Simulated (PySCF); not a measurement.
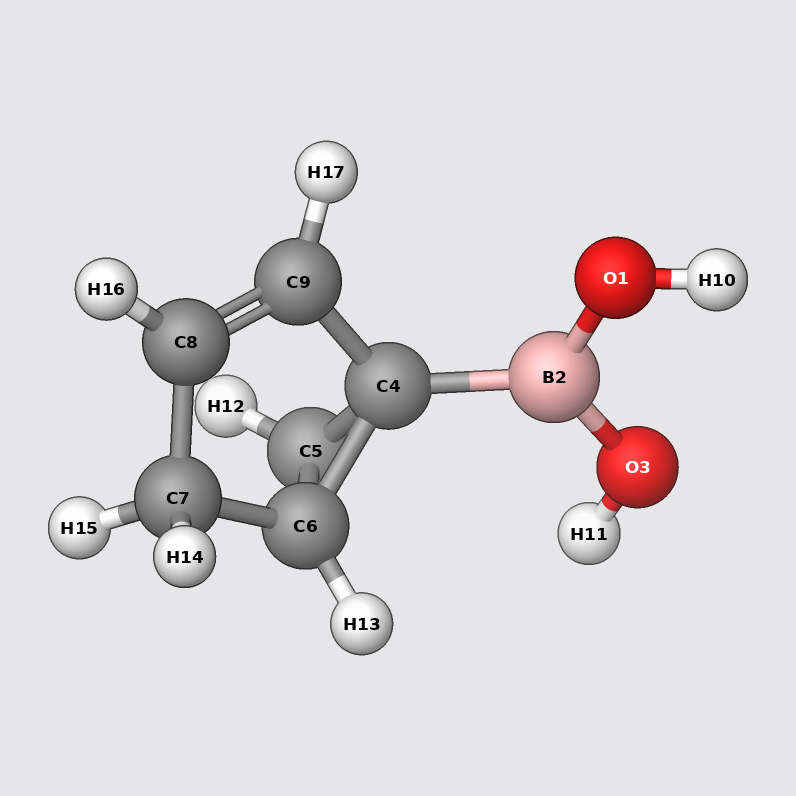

The species is neutral and a spin doublet. Computed geometry: GFN2-xTB optimisation. No frequency run is at hand to confirm it as a minimum. Level of theory: UKS B3LYP, pcH-1 on B C H O, non-relativistic (PySCF 2.14.0).

Give the isotropic hyperfine couplings (Fermi-contact term alone) of O1, B2, O3, C4, C5, C6, C7, C8, C9, H10, H11, H12, H13, H14, H15, H16, H17.

| atom | isotope | a_iso (MHz) |
| --- | --- | --- |
| O1 | 17O | −2.1 |
| B2 | 11B | 29.4 |
| O3 | 17O | 0.2 |
| C4 | 13C | −6.7 |
| C5 | 13C | 259.0 |
| C6 | 13C | −17.2 |
| C7 | 13C | 16.7 |
| C8 | 13C | 4.9 |
| C9 | 13C | 21.3 |
| H10 | 1H | 2.0 |
| H11 | 1H | −0.6 |
| H12 | 1H | 4.8 |
| H13 | 1H | 71.5 |
| H14 | 1H | −1.7 |
| H15 | 1H | −2.7 |
| H16 | 1H | 9.5 |
| H17 | 1H | −0.1 |

The geometry is semi-empirical. Around B such bond lengths and angles can be off by a tenth of an ångström or more and by several degrees, and values that hang on the shape move with them.

Cost: the PySCF run behind this (17 atoms in its input) took 79 s of wall time on one thread of Arm Neoverse V2, with a peak memory of 1 GiB. The host was shared with other jobs.
